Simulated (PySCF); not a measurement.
**C8H14OSi: density, localisation and related maps**

The calculation's input:

```
{"job": {"kind": "nmr", "xc": "PBE0", "basis": "pcSseg-1"}, "charge": 0, "multiplicity": 1}
C      3.647516     0.915979    -0.822056
C      3.475625     0.088026     0.191725
C      2.918843    -1.297535     0.076673
C      1.530572    -1.307814     0.704743
O      1.307323    -1.837745     1.769740
C      0.506035    -0.592945    -0.076565
C     -0.757939    -0.497140     0.339498
Si    -2.149358     0.410168    -0.560139
C     -3.659232    -0.742511    -0.662138
C     -2.589681     1.963270     0.447433
H      4.042841     1.907707    -0.682671
H      3.415143     0.635090    -1.836692
H      3.716179     0.399118     1.199435
H      2.844275    -1.594466    -0.970639
H      3.551748    -2.002694     0.618631
H      0.830173    -0.144354    -1.004062
H     -0.979786    -0.980454     1.285816
H     -1.693782     0.786459    -1.909306
H     -4.485737    -0.259595    -1.175035
H     -4.008687    -1.024248     0.327398
H     -3.427356    -1.656950    -1.199822
H     -2.880746     1.704618     1.461915
H     -1.748120     2.646695     0.511355
H     -3.417584     2.501084    -0.004883
```

Command:

```sh
OMP_NUM_THREADS=1 python probes_run.py task.json out
```

Geometry: GFN2-xTB.

All numbers below come from PySCF, PBE0/pcSseg-1, SCF density, gas phase, non-relativistic.

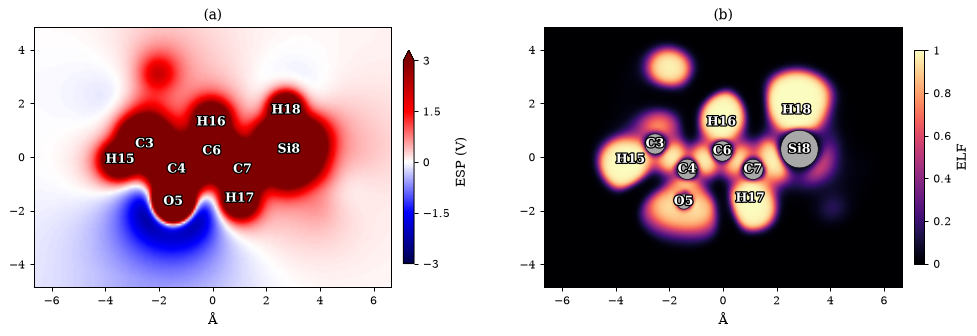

Figure 1. (a) molecular electrostatic potential; (b) electron localisation function on the plane of atoms C4, C6 and C7. Grey discs cover the atomic cores in the ELF map.

### What does the map show?

- Atoms in the plane: C, O, Si and H.
- C–O (1.21 Å): the ELF peaks at about 0.85 between the atoms: a short, multiple covalent bond.
- C–C (1.33 Å): the ELF peaks at about 0.95 between the atoms; a short, multiple covalent bond.
- C–Si (1.89 Å): the ELF peaks at about 1 between the atoms (a covalent bond).
- C–H (1.09 Å): the ELF climbs to about 1 towards the hydrogen, as it does in any bond to H; a covalent bond by its length.
- C–C (1.47 Å): the ELF peaks at about 0.95 between the atoms (localised, covalent bonding).
- The ELF also peaks beside O5, away from the bonds: lone-pair regions.
- In this plane, outside the dense part of the molecule, the potential is most negative (−2.2 V) near O5.

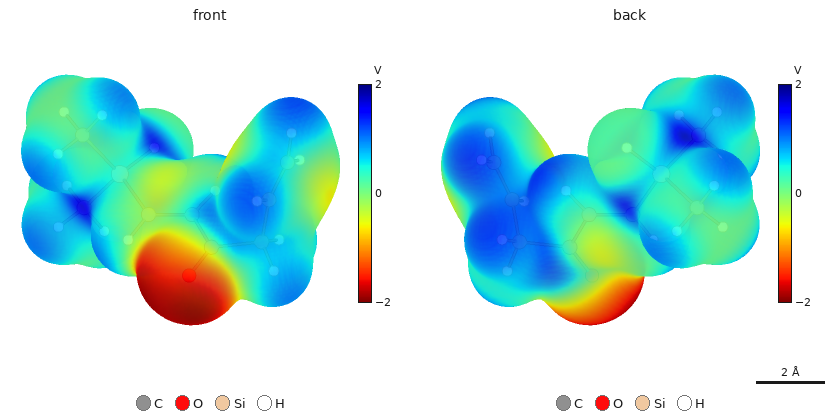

Figure 2. The electrostatic potential painted on the density surface at 0.004 e/bohr³, seen from the front and from behind; red is negative and blue positive.

### Where is the surface potential most negative and most positive?

The most negative region (about −1.9 V) lies over O5, the most positive (about +1.5 V) over Si8. O5 is a likely acceptor of a hydrogen bond.

The PBE0/pcSseg-1 NMR shielding run behind this (24 atoms in its input) took 3.4 min of wall time on one thread of Intel Xeon at 2.5 GHz, with a peak memory of 1.1 GiB. The host was shared with other jobs, which can slow a run.
